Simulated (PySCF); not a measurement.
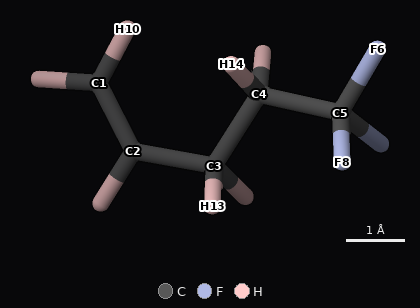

Fig. 1: The structure (stick view, seen at a tilt; atoms are numbered from 1 in the order of the input). Bond lengths as drawn: C–C 1.33 to 1.52 Å, C–F 1.34 Å and C–H 1.09 to 1.10 Å.

NMR shielding calculation of C$_{5}$H$_{7}$F$_{3}$

C$_{5}$H$_{7}$F$_{3}$, computed with GIAO PBE0/pcSseg-1 NMR shielding, non-relativistic, gas phase (PySCF 2.14.0).

The geometry comes from this level: PBE0-D3(BJ)/def2-SVP. Figures and captions count atoms from 1; the log counts them from 0 in places.

Log
```
coarse grid: 13032 points
cycle   1  E = -493.5061133310  dE =  1.070e+00  |g| = 8.834e-01  |ddm| = 3.361e+00
cycle   2  E = -493.3964442270  dE =  1.097e-01  |g| = 1.256e+00  |ddm| = 1.053e+00
cycle   3  E = -493.6424342215  dE = -2.460e-01  |g| = 6.409e-02  |ddm| = 6.187e-01
cycle   4  E = -493.6430862534  dE = -6.520e-04  |g| = 3.493e-02  |ddm| = 6.997e-02
cycle   5  E = -493.6433591371  dE = -2.729e-04  |g| = 4.685e-03  |ddm| = 2.950e-02
cycle   6  E = -493.6433635038  dE = -4.367e-06  |g| = 1.625e-03  |ddm| = 5.209e-03
final grid: 128456 points
cycle   7  E = -493.7092141493  dE = -5.291e-05  |g| = 8.610e-03  |ddm| = 3.333e-02
cycle   8  E = -493.7092029370  dE =  1.121e-05  |g| = 1.148e-02  |ddm| = 1.508e-02
cycle   9  E = -493.7092313649  dE = -2.843e-05  |g| = 1.319e-03  |ddm| = 8.404e-03
cycle  10  E = -493.7092317437  dE = -3.787e-07  |g| = 3.696e-04  |ddm| = 1.191e-03
cycle  11  E = -493.7092317745  dE = -3.086e-08  |g| = 1.406e-04  |ddm| = 3.676e-04
cycle  12  E = -493.7092317782  dE = -3.689e-09  |g| = 2.600e-05  |ddm| = 1.035e-04
cycle  13  E = -493.7092317783  dE = -1.370e-10  |g| = 6.186e-06  |ddm| = 2.263e-05
```

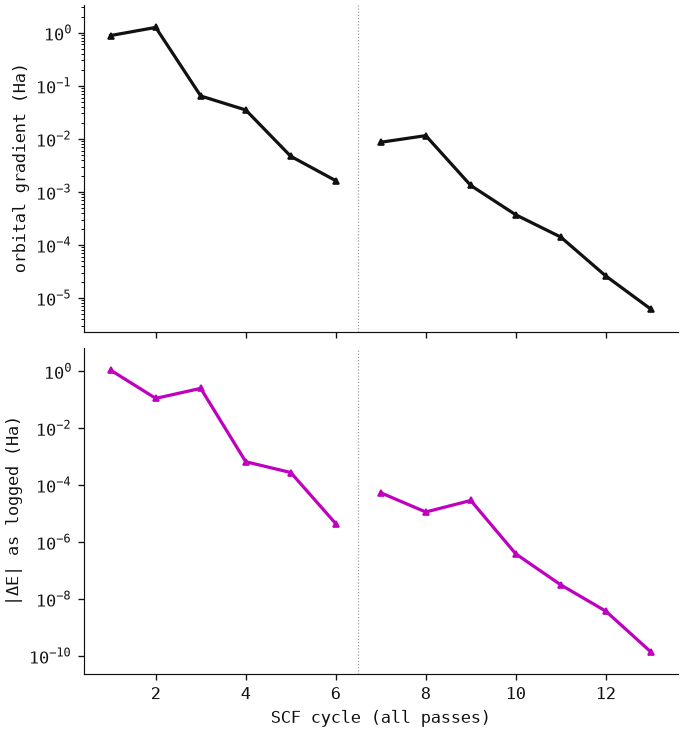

Fig. 2: Convergence of the self-consistent field: orbital gradient and size of the energy change against the SCF cycle. The dotted line marks the change from a coarse to the final integration grid. The first 6 cycles use a coarse grid, the final grid takes over at cycle 7, and the field converges after 13 cycles in all.

```
converged SCF energy = -493.7092317783

GIAO shielding tensors (ppm)
atom      isotropic    diamagn.    paramagn.     s11        s22        s33       span
  0 C       64.803     255.477    -190.674    -49.210     75.976    167.643    216.853
  1 C       39.013     254.504    -215.492    -83.509     42.919    157.628    241.137
  2 C      157.289     249.954     -92.665    147.156    153.389    171.320     24.164
  3 C      152.288     252.247     -99.958    141.146    145.584    170.135     28.988
  4 C       51.783     244.144    -192.361     46.656     51.175     57.518     10.861
  5 F      254.618     470.779    -216.162    166.869    254.142    342.842    175.973
  6 F      263.480     474.228    -210.748    173.942    272.084    344.414    170.471
  7 F      264.186     473.394    -209.208    174.714    274.733    343.111    168.397
  8 H       25.895      27.802      -1.906     23.600     24.768     29.318      5.718
  9 H       26.102      32.190      -6.089     22.965     24.464     30.876      7.911
 10 H       24.938      29.258      -4.320     22.727     24.666     27.421      4.694
 11 H       29.014      31.227      -2.213     23.728     29.582     33.731     10.003
 12 H       28.998      30.821      -1.823     23.622     29.557     33.815     10.193
 13 H       29.388      31.776      -2.388     25.123     29.531     33.511      8.388
 14 H       29.335      32.385      -3.050     24.973     29.645     33.387      8.414
```

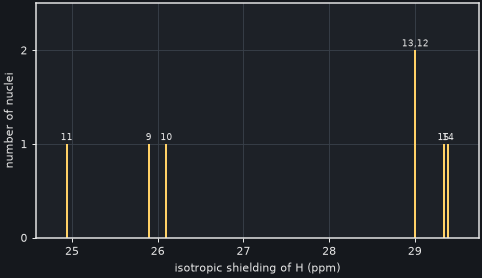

Fig. 3: Isotropic shieldings of the hydrogen nuclei in this fixed geometry, labelled by atom number; shielding grows to the right, so chemical shift grows to the left. The least shielded is H11 (24.9 ppm), the most shielded H14 (29.4 ppm).

This output came from the following input.

The input
```
{"job": {"xc": "PBE0", "basis": "pcSseg-1", "kind": "nmr", "pop": false}, "charge": 0, "multiplicity": 1}
C     -2.365664     0.177228     0.050345
C     -1.550477    -0.836334    -0.245427
C     -0.058338    -0.853096    -0.132675
C      0.565605     0.419774     0.409089
C      2.067978     0.355697     0.464126
F      2.582818     1.473573     0.985692
F      2.600903     0.202072    -0.755508
F      2.497294    -0.668639     1.213000
H     -3.447407     0.081228    -0.072788
H     -1.998941     1.138854     0.421577
H     -1.991671    -1.770982    -0.614174
H      0.369943    -1.076312    -1.125505
H      0.241373    -1.703399     0.504064
H      0.210825     0.631977     1.428670
H      0.305119     1.288033    -0.214969
```

The first line tells a small driver script what to run in PySCF; the rest is the geometry in Å.

Command:
```bash
OMP_NUM_THREADS=1 python <driver script> task.json out
```

Summary

```tsv
quantity	value
outcome	converged
total energy	−493.709232 hartree
HOMO	−7.75 eV
LUMO	0.16 eV
dipole moment	2.05 D
isotropic shielding, C	39.0 to 157.3 ppm
isotropic shielding, F	254.6 to 264.2 ppm
isotropic shielding, H	24.9 to 29.4 ppm
hardware	1 CPU thread, shared host
wall time	16 s
peak memory	0.95 GiB
```

Hardware: one thread of Intel Xeon 6975P-C. The machine was shared with other jobs.
